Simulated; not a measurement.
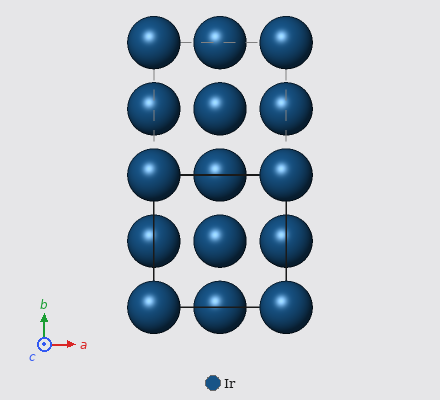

Ir (Fm-3m, No. 225): a calculation's starting geometry.

```xyz
4
Lattice="3.8400 0.0000 0.0000 0.0000 3.8400 0.0000 0.0000 0.0000 3.8400" Properties=species:S:1:pos:R:3 pbc="T T T"
Ir    0.0000    0.0000    0.0000
Ir    0.0000    1.9200    1.9200
Ir    1.9200    0.0000    1.9200
Ir    1.9200    1.9200    0.0000
```

**What will a HAADF-like image along [001] show? Simulation: incoherent imaging, intensity Z^1.7 per atom, probe width 1.02 Å, thin sample. The probe carries 25 % of its weight in a tail 2.5 times as wide. The display is stretched by a gamma of 0.8; percentages refer to the linear signal. Shot noise and a slight drift were added.**

The columns repeat on a square net with a repeat of 1.92 Å (plane group p4mm). All columns are alike (Ir). The shortest distance between visible columns is 1.92 Å in projection. Along the beam the structure repeats every 3.84 Å (by the cell; the image doesn't show it).

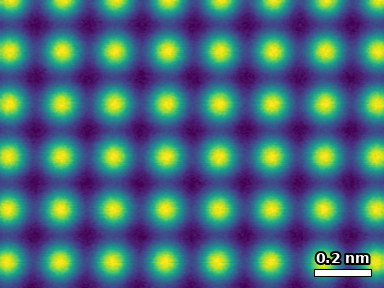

The simulated image.

A run of the PBE single point behind this needed 0.97 s of wall time on 2 threads (processor not recorded). The program was a development build.
